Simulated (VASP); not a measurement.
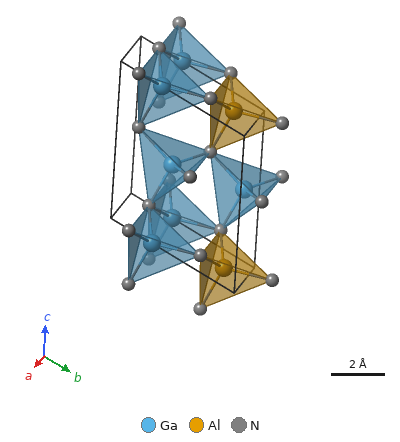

Figure 1. The starting structure (polyhedral view of the cell of the calculation, seen slightly off an axis; polyhedra are completed across the faces of the cell).

Geometry relaxation of AlGa3N4 (part 1 of 6)

AlGa3N4 (Cm, 8 atoms in the cell), computed with Kohn-Sham DFT of a periodic cell, PBEsol, VASP PAW PBE potentials, recommended, no spin polarisation (VASP 6.6.1).

## OSZICAR
```
N       E                     dE             d eps       ncg     rms          rms(c)
DAV:   1     0.365250655578E+03    0.36525E+03   -0.17310E+04  7291   0.137E+03
DAV:   2    -0.142217166775E+02   -0.37947E+03   -0.36453E+03  7830   0.362E+02
DAV:   3    -0.564098810271E+02   -0.42188E+02   -0.41417E+02  7854   0.111E+02
DAV:   4    -0.581990516228E+02   -0.17892E+01   -0.17810E+01  9631   0.232E+01
DAV:   5    -0.582251867223E+02   -0.26135E-01   -0.26114E-01  8023   0.254E+00    0.150E+01
RMM:   6    -0.548246201841E+02    0.34006E+01   -0.83857E+00  8532   0.138E+01    0.873E+00
RMM:   7    -0.545937282589E+02    0.23089E+00   -0.26232E+00  8748   0.560E+00    0.414E+00
RMM:   8    -0.545108714884E+02    0.82857E-01   -0.52402E-01  7219   0.371E+00    0.677E-01
RMM:   9    -0.544895761962E+02    0.21295E-01   -0.41630E-02  9366   0.128E+00    0.392E-01
RMM:  10    -0.544895286200E+02    0.47576E-04   -0.34005E-02  8190   0.707E-01    0.163E-01
RMM:  11    -0.544901603015E+02   -0.63168E-03   -0.92438E-03  8689   0.545E-01    0.125E-01
RMM:  12    -0.544894810307E+02    0.67927E-03   -0.25849E-03  9083   0.272E-01    0.188E-02
RMM:  13    -0.544895700392E+02   -0.89008E-04   -0.89806E-04  9102   0.119E-01    0.265E-02
RMM:  14    -0.544895515115E+02    0.18528E-04   -0.16599E-04  8692   0.614E-02    0.226E-03
RMM:  15    -0.544895573492E+02   -0.58377E-05   -0.48272E-05  9416   0.287E-02    0.826E-03
RMM:  16    -0.544895560910E+02    0.12581E-05   -0.13183E-05  8837   0.162E-02    0.313E-03
RMM:  17    -0.544895565694E+02   -0.47837E-06   -0.11383E-05  7878   0.112E-02    0.258E-03
RMM:  18    -0.544895565667E+02    0.27085E-08   -0.17759E-06  6237   0.562E-03    0.169E-03
RMM:  19    -0.544895565987E+02   -0.32045E-07   -0.79495E-07  5751   0.354E-03
   1 F= -.54489557E+02 E0= -.54489557E+02  d E =-.544896E+02
       N       E                     dE             d eps       ncg     rms          rms(c)
DAV:   1    -0.794252574854E+03   -0.73976E+03   -0.67127E+03 10031   0.112E+03    0.358E+02
RMM:   2     0.486232173931E+03    0.12805E+04    0.12196E+03  8934   0.918E+02    0.198E+02
RMM:   3     0.780786865149E+03    0.29455E+03   -0.36418E+02 10618   0.585E+02    0.570E+01
RMM:   4     0.772821729074E+03   -0.79651E+01   -0.89705E+02 11615   0.427E+02    0.105E+02
RMM:   5     0.726213200790E+03   -0.46609E+02   -0.60877E+02 11952   0.219E+02    0.143E+02
RMM:   6     0.702046739281E+03   -0.24166E+02   -0.29813E+02 12472   0.147E+02    0.186E+02
RMM:   7     0.683949897701E+03   -0.18097E+02   -0.14301E+02 12031   0.134E+02    0.222E+02
RMM:   8     0.662215707507E+03   -0.21734E+02   -0.12010E+02 11949   0.108E+02    0.269E+02
RMM:   9     0.636040941979E+03   -0.26175E+02   -0.88261E+01 12088   0.102E+02    0.318E+02
RMM:  10     0.687455053466E+03    0.51414E+02   -0.36453E+01 12261   0.160E+02    0.162E+02
RMM:  11     0.598971305422E+03   -0.88484E+02   -0.47451E+02 12668   0.502E+02    0.491E+02
RMM:  12     0.667227148195E+03    0.68256E+02   -0.14288E+02 12585   0.202E+02    0.223E+02
RMM:  13     0.666994157692E+03   -0.23299E+00   -0.11990E+02 12601   0.131E+02    0.144E+02
RMM:  14     0.671706603397E+03    0.47124E+01   -0.26799E+01 11835   0.135E+02    0.366E+01
RMM:  15     0.664697018031E+03   -0.70096E+01   -0.32963E+01 12300   0.930E+01    0.117E+02
RMM:  16     0.675670957458E+03    0.10974E+02   -0.22281E+01 12182   0.996E+01    0.427E+01
RMM:  17     0.674687706602E+03   -0.98325E+00   -0.41140E+01 12345   0.880E+01    0.495E+00
RMM:  18     0.672640747482E+03   -0.20470E+01   -0.28149E+01 12637   0.691E+01    0.568E+00
RMM:  19     0.671400892983E+03   -0.12399E+01   -0.18835E+01 12647   0.615E+01    0.394E+00
RMM:  20     0.671611619183E+03    0.21073E+00   -0.11518E+01 12513   0.567E+01    0.257E+00
RMM:  21     0.671570114079E+03   -0.41505E-01   -0.92510E+00 12488   0.519E+01    0.852E+00
RMM:  22     0.671588722916E+03    0.18609E-01   -0.69761E+00 12526   0.473E+01    0.647E+00
RMM:  23     0.671420218748E+03   -0.16850E+00   -0.68138E+00 12630   0.430E+01    0.547E+00
RMM:  24     0.671483045841E+03    0.62827E-01   -0.52244E+00 12453   0.404E+01    0.347E+00
RMM:  25     0.671462869060E+03   -0.20177E-01   -0.51727E+00 12431   0.376E+01    0.281E+00
RMM:  26     0.671469912284E+03    0.70432E-02   -0.37567E+00 12654   0.350E+01    0.311E+00
RMM:  27     0.671504469360E+03    0.34557E-01   -0.35277E+00 12367   0.338E+01    0.341E+00
RMM:  28     0.671544240972E+03    0.39772E-01   -0.30963E+00 12406   0.326E+01    0.292E+00
RMM:  29     0.671609498342E+03    0.65257E-01   -0.26086E+00 12650   0.311E+01    0.308E+00
RMM:  30     0.671637944725E+03    0.28446E-01   -0.27316E+00 12255   0.306E+01    0.283E+00
RMM:  31     0.671698643230E+03    0.60699E-01   -0.21915E+00 12548   0.295E+01    0.310E+00
RMM:  32     0.671828171261E+03    0.12953E+00   -0.19536E+00 12084   0.285E+01    0.299E+00
RMM:  33     0.671953849341E+03    0.12568E+00   -0.16474E+00 12277   0.274E+01    0.310E+00
RMM:  34     0.672033861938E+03    0.80013E-01   -0.18322E+00 12639   0.264E+01    0.326E+00
RMM:  35     0.672168463460E+03    0.13460E+00   -0.13216E+00 12277   0.256E+01    0.315E+00
RMM:  36     0.672235128132E+03    0.66665E-01   -0.16978E+00 12554   0.248E+01    0.334E+00
RMM:  37     0.672369021316E+03    0.13389E+00   -0.10719E+00 12418   0.240E+01    0.348E+00
RMM:  38     0.672479377694E+03    0.11036E+00   -0.14556E+00 12468   0.234E+01    0.339E+00
RMM:  39     0.672655507039E+03    0.17613E+00   -0.97616E-01 12409   0.232E+01    0.335E+00
RMM:  40     0.672750030455E+03    0.94523E-01   -0.13616E+00 12633   0.222E+01    0.340E+00
RMM:  41     0.672872581301E+03    0.12255E+00   -0.96850E-01 12572   0.215E+01    0.320E+00
RMM:  42     0.672941588976E+03    0.69008E-01   -0.13485E+00 12652   0.207E+01    0.323E+00
RMM:  43     0.673030381211E+03    0.88792E-01   -0.10382E+00 12642   0.200E+01    0.322E+00
RMM:  44     0.673084660695E+03    0.54279E-01   -0.13219E+00 12645   0.194E+01    0.326E+00
RMM:  45     0.673157846572E+03    0.73186E-01   -0.10331E+00 12638   0.187E+01    0.328E+00
RMM:  46     0.673205583874E+03    0.47737E-01   -0.12142E+00 12549   0.181E+01    0.332E+00
RMM:  47     0.673278956715E+03    0.73373E-01   -0.94255E-01 11903   0.176E+01    0.336E+00
RMM:  48     0.673338455310E+03    0.59499E-01   -0.94147E-01 12401   0.172E+01    0.336E+00
RMM:  49     0.673416523944E+03    0.78069E-01   -0.72568E-01 12629   0.166E+01    0.339E+00
RMM:  50     0.673495007375E+03    0.78483E-01   -0.65066E-01 12581   0.162E+01    0.345E+00
RMM:  51     0.673591507345E+03    0.96500E-01   -0.45241E-01 12645   0.157E+01    0.347E+00
RMM:  52     0.673681477523E+03    0.89970E-01   -0.54786E-01 12190   0.155E+01    0.347E+00
RMM:  53     0.673767440546E+03    0.85963E-01   -0.45399E-01 12364   0.150E+01    0.346E+00
RMM:  54     0.673826249115E+03    0.58809E-01   -0.58529E-01 12635   0.146E+01    0.349E+00
RMM:  55     0.673886190240E+03    0.59941E-01   -0.50538E-01 12605   0.142E+01    0.350E+00
RMM:  56     0.673929301702E+03    0.43111E-01   -0.60093E-01 12628   0.138E+01    0.352E+00
RMM:  57     0.673981566659E+03    0.52265E-01   -0.48150E-01 12554   0.136E+01    0.352E+00
RMM:  58     0.674017985548E+03    0.36419E-01   -0.54845E-01 12626   0.132E+01    0.354E+00
RMM:  59     0.674056284969E+03    0.38299E-01   -0.47032E-01 12643   0.128E+01    0.356E+00
RMM:  60     0.674085340347E+03    0.29055E-01   -0.50944E-01 12558   0.124E+01
   2 F= 0.67408534E+03 E0= 0.67408540E+03  d E =0.728575E+03
       N       E                     dE             d eps       ncg     rms          rms(c)
DAV:   1    -0.853201259566E+03   -0.15273E+04   -0.17116E+04  9937   0.290E+03    0.129E+02
RMM:   2    -0.212940234927E+03    0.64026E+03   -0.15926E+03 11646   0.296E+02    0.749E+01
RMM:   3    -0.190477343555E+02    0.19389E+03   -0.19282E+03 12262   0.287E+02    0.471E+01
RMM:   4    -0.443004136582E+02   -0.25253E+02   -0.76244E+02 11003   0.151E+02    0.251E+01
RMM:   5    -0.496924503400E+02   -0.53920E+01   -0.27690E+02  9269   0.847E+01    0.272E+01
RMM:   6    -0.810384869536E+02   -0.31346E+02   -0.15395E+02  9927   0.461E+01    0.393E+01
RMM:   7    -0.497733863259E+02    0.31265E+02   -0.10129E+02  9170   0.468E+01    0.156E+01
RMM:   8    -0.498763570682E+02   -0.10297E+00   -0.43567E+01 10264   0.242E+01    0.108E+01
RMM:   9    -0.517496958142E+02   -0.18733E+01   -0.18445E+01 10600   0.129E+01    0.106E+01
RMM:  10    -0.510256641010E+02    0.72403E+00   -0.15082E+01  8961   0.140E+01    0.781E+00
RMM:  11    -0.524256135336E+02   -0.13999E+01   -0.10918E+01  9195   0.118E+01    0.819E+00
RMM:  12    -0.528311410135E+02   -0.40553E+00   -0.52390E+00 10645   0.725E+00    0.828E+00
RMM:  13    -0.538761236422E+02   -0.10450E+01   -0.63870E+00  9056   0.889E+00    0.994E+00
RMM:  14    -0.556345994609E+02   -0.17585E+01   -0.88067E+00  9689   0.980E+00    0.134E+01
RMM:  15    -0.563963643304E+02   -0.76176E+00   -0.42895E+00 10540   0.580E+00    0.145E+01
RMM:  16    -0.566781866263E+02   -0.28182E+00   -0.35320E+00  9692   0.377E+00    0.146E+01
RMM:  17    -0.599244992975E+02   -0.32463E+01   -0.51118E+00 10129   0.709E+00    0.183E+01
RMM:  18    -0.624824313985E+02   -0.25579E+01   -0.48073E+00 10045   0.589E+00    0.209E+01
RMM:  19    -0.619029641641E+02    0.57947E+00   -0.20696E+00  9390   0.346E+00    0.203E+01
RMM:  20    -0.588203981931E+02    0.30826E+01   -0.33866E+00 10702   0.617E+00    0.169E+01
RMM:  21    -0.537456935789E+02    0.50747E+01   -0.12114E+01 12238   0.133E+01    0.859E+00
RMM:  22    -0.530375497083E+02    0.70814E+00   -0.63006E+00 11085   0.764E+00    0.478E+00
RMM:  23    -0.530185347547E+02    0.19015E-01   -0.18645E+00  9976   0.348E+00    0.377E+00
RMM:  24    -0.531349033097E+02   -0.11637E+00   -0.13875E+00 10381   0.234E+00    0.356E+00
RMM:  25    -0.530077794784E+02    0.12712E+00   -0.17704E+00 10470   0.388E+00    0.230E+00
RMM:  26    -0.531215250334E+02   -0.11375E+00   -0.22311E+00 11091   0.467E+00    0.261E+00
RMM:  27    -0.532405937558E+02   -0.11907E+00   -0.12443E+00  9725   0.227E+00    0.270E+00
RMM:  28    -0.532980514794E+02   -0.57458E-01   -0.12765E+00  9579   0.226E+00    0.185E+00
RMM:  29    -0.534367002476E+02   -0.13865E+00   -0.13283E+00  9380   0.204E+00    0.163E+00
RMM:  30    -0.535487877956E+02   -0.11209E+00   -0.10955E+00  9414   0.133E+00    0.168E+00
RMM:  31    -0.536379838527E+02   -0.89196E-01   -0.85879E-01  9024   0.120E+00    0.171E+00
RMM:  32    -0.538163749006E+02   -0.17839E+00   -0.13257E+00 11778   0.296E+00    0.273E+00
RMM:  33    -0.539274413790E+02   -0.11107E+00   -0.12164E+00  9744   0.140E+00    0.276E+00
RMM:  34    -0.540387261722E+02   -0.11128E+00   -0.11922E+00  9354   0.105E+00    0.278E+00
RMM:  35    -0.541037674798E+02   -0.65041E-01   -0.77143E-01  8991   0.898E-01    0.273E+00
RMM:  36    -0.541769284532E+02   -0.73161E-01   -0.75471E-01 10119   0.767E-01    0.274E+00
RMM:  37    -0.542076181295E+02   -0.30690E-01   -0.46756E-01  9384   0.778E-01    0.266E+00
RMM:  38    -0.542297919104E+02   -0.22174E-01   -0.24556E-01  9089   0.693E-01    0.266E+00
RMM:  39    -0.542411732778E+02   -0.11381E-01   -0.22207E-01  9717   0.670E-01    0.261E+00
RMM:  40    -0.542254830082E+02    0.15690E-01   -0.24148E-01 12366   0.107E+00    0.232E+00
RMM:  41    -0.542485154926E+02   -0.23032E-01   -0.20729E-01 11192   0.828E-01    0.241E+00
RMM:  42    -0.542758019129E+02   -0.27286E-01   -0.21367E-01 11177   0.727E-01    0.258E+00
RMM:  43    -0.542898661989E+02   -0.14064E-01   -0.21641E-01  9768   0.654E-01    0.251E+00
RMM:  44    -0.543173820304E+02   -0.27516E-01   -0.24296E-01 11756   0.842E-01    0.270E+00
RMM:  45    -0.542740314311E+02    0.43351E-01   -0.32926E-01 12598   0.114E+00    0.219E+00
RMM:  46    -0.542713872776E+02    0.26442E-02   -0.51088E-01 12598   0.138E+00    0.163E+00
RMM:  47    -0.544345608717E+02   -0.16317E+00   -0.77927E-01 12660   0.204E+00    0.268E+00
RMM:  48    -0.544576627753E+02   -0.23102E-01   -0.27888E-01 10426   0.790E-01    0.266E+00
RMM:  49    -0.544732563838E+02   -0.15594E-01   -0.19188E-01  9534   0.531E-01    0.267E+00
RMM:  50    -0.544801276888E+02   -0.68713E-02   -0.20631E-01  9985   0.513E-01    0.259E+00
RMM:  51    -0.544193103790E+02    0.60817E-01   -0.30199E-01 12617   0.124E+00    0.179E+00
RMM:  52    -0.544078840847E+02    0.11426E-01   -0.41213E-01 12656   0.137E+00    0.974E-01
RMM:  53    -0.544547778849E+02   -0.46894E-01   -0.48411E-01  9822   0.605E-01    0.938E-01
RMM:  54    -0.545195409529E+02   -0.64763E-01   -0.65002E-01 10131   0.447E-01    0.939E-01
RMM:  55    -0.545678636948E+02   -0.48323E-01   -0.48195E-01  9154   0.386E-01    0.939E-01
RMM:  56    -0.546129378396E+02   -0.45074E-01   -0.48539E-01 10853   0.405E-01    0.886E-01
RMM:  57    -0.546274096276E+02   -0.14472E-01   -0.39488E-01 12662   0.136E+00    0.279E-01
RMM:  58    -0.546426492592E+02   -0.15240E-01   -0.13649E-01 11703   0.585E-01    0.250E-01
RMM:  59    -0.546537939899E+02   -0.11145E-01   -0.11288E-01  9912   0.406E-01    0.256E-01
RMM:  60    -0.546655716179E+02   -0.11778E-01   -0.12106E-01 11082   0.385E-01
   3 F= -.54665572E+02 E0= -.54665514E+02  d E =-.176015E+00
       N       E                     dE             d eps       ncg     rms          rms(c)
DAV:   1    -0.603601125065E+02   -0.57063E+01   -0.16878E+01  8507   0.563E+01    0.512E+00
RMM:   2    -0.601956446192E+02    0.16447E+00   -0.45363E+00  8727   0.109E+01    0.265E+00
RMM:   3    -0.600625984524E+02    0.13305E+00   -0.79394E-01  8185   0.578E+00    0.413E-01
RMM:   4    -0.600654312520E+02   -0.28328E-02   -0.15593E-01  9402   0.213E+00    0.252E-01
RMM:   5    -0.600679751993E+02   -0.25439E-02   -0.44031E-02  8939   0.909E-01    0.201E-01
RMM:   6    -0.600691067745E+02   -0.11316E-02   -0.12764E-02  9941   0.446E-01    0.944E-02
RMM:   7    -0.600693447590E+02   -0.23798E-03   -0.60059E-03  8745   0.368E-01    0.159E-02
RMM:   8    -0.600695117611E+02   -0.16700E-03   -0.17637E-03  9569   0.138E-01    0.236E-02
RMM:   9    -0.600695913837E+02   -0.79623E-04   -0.85223E-04  9730   0.813E-02    0.512E-03
RMM:  10    -0.600696231105E+02   -0.31727E-04   -0.32201E-04  9807   0.395E-02    0.400E-03
RMM:  11    -0.600696391834E+02   -0.16073E-04   -0.16154E-04  9286   0.213E-02    0.298E-03
RMM:  12    -0.600696457595E+02   -0.65761E-05   -0.67454E-05  8467   0.151E-02    0.275E-03
RMM:  13    -0.600696492274E+02   -0.34679E-05   -0.35290E-05  6433   0.775E-03    0.791E-04
RMM:  14    -0.600696507767E+02   -0.15493E-05   -0.15481E-05  5784   0.596E-03    0.130E-03
RMM:  15    -0.600696515784E+02   -0.80171E-06   -0.82596E-06  5342   0.387E-03    0.629E-04
RMM:  16    -0.600696519445E+02   -0.36612E-06   -0.37737E-06  4830   0.283E-03    0.973E-05
RMM:  17    -0.600696521504E+02   -0.20594E-06   -0.20127E-06  4536   0.194E-03    0.323E-04
RMM:  18    -0.600696522444E+02   -0.93973E-07   -0.95855E-07  4299   0.148E-03
   4 F= -.60069652E+02 E0= -.60069652E+02  d E =-.558010E+01
       N       E                     dE             d eps       ncg     rms          rms(c)
DAV:   1    -0.741561977289E+02   -0.14087E+02   -0.17774E+02  9297   0.231E+02    0.235E+01
RMM:   2    -0.637191523182E+02    0.10437E+02   -0.30531E+01  8746   0.492E+01    0.106E+01
RMM:   3    -0.610516882355E+02    0.26675E+01   -0.57212E+00  8747   0.183E+01    0.295E+00
RMM:   4    -0.608893055340E+02    0.16238E+00   -0.13256E+00  9635   0.753E+00    0.122E+00
RMM:   5    -0.608338422683E+02    0.55463E-01   -0.44829E-01  9333   0.465E+00    0.767E-01
RMM:   6    -0.608230973687E+02    0.10745E-01   -0.87036E-02  8950   0.228E+00    0.340E-01
RMM:   7    -0.608272399786E+02   -0.41426E-02   -0.31478E-02  9953   0.984E-01    0.334E-01
RMM:   8    -0.608242413507E+02    0.29986E-02   -0.10081E-02  8196   0.630E-01    0.728E-02
RMM:   9    -0.608244139627E+02   -0.17261E-03   -0.19768E-03 10210   0.247E-01    0.641E-02
RMM:  10    -0.608245941124E+02   -0.18015E-03   -0.54611E-04  8751   0.126E-01    0.884E-02
RMM:  11    -0.608252347694E+02   -0.64066E-03   -0.14643E-03  8868   0.163E-01    0.219E-01
RMM:  12    -0.608245077335E+02    0.72704E-03   -0.11132E-03  9083   0.152E-01    0.102E-01
RMM:  13    -0.608244979175E+02    0.98160E-05   -0.16773E-04 10005   0.623E-02    0.771E-02
RMM:  14    -0.608244739016E+02    0.24016E-04   -0.65332E-05  9095   0.364E-02    0.577E-02
RMM:  15    -0.608244537644E+02    0.20137E-04   -0.44907E-05  8557   0.268E-02    0.420E-02
RMM:  16    -0.608244370078E+02    0.16757E-04   -0.47650E-05  9331   0.290E-02    0.188E-02
RMM:  17    -0.608244344327E+02    0.25751E-05   -0.23704E-05  9066   0.204E-02    0.454E-03
RMM:  18    -0.608244348398E+02   -0.40709E-06   -0.26030E-06  7956   0.984E-03    0.417E-03
RMM:  19    -0.608244347722E+02    0.67538E-07   -0.11945E-06  6644   0.455E-03    0.292E-03
RMM:  20    -0.608244346877E+02    0.84529E-07   -0.21856E-06  7665   0.656E-03    0.183E-03
RMM:  21    -0.608244347395E+02   -0.51752E-07   -0.31287E-07  6057   0.355E-03
   5 F= -.60824435E+02 E0= -.60824435E+02  d E =-.633488E+01
       N       E                     dE             d eps       ncg     rms          rms(c)
DAV:   1    -0.637348943020E+02   -0.29105E+01   -0.35925E+01  9266   0.125E+02    0.902E+00
RMM:   2    -0.621316144839E+02    0.16033E+01   -0.41025E+00  8575   0.163E+01    0.461E+00
RMM:   3    -0.615823986924E+02    0.54922E+00   -0.15731E+00  8239   0.104E+01    0.547E-01
RMM:   4    -0.615631464787E+02    0.19252E-01   -0.18061E-01  8824   0.299E+00    0.507E-01
RMM:   5    -0.615557162431E+02    0.74302E-02   -0.40323E-02  9081   0.136E+00    0.464E-01
```

Timing: the PBEsol cell relaxation behind this (8 atoms in its input) needed 12 min on 2 MPI ranks of Intel Xeon Platinum 8559C (Emerald Rapids). Command: `mpirun -np 2 vasp_std > vasp.out`. The host was shared with other jobs.
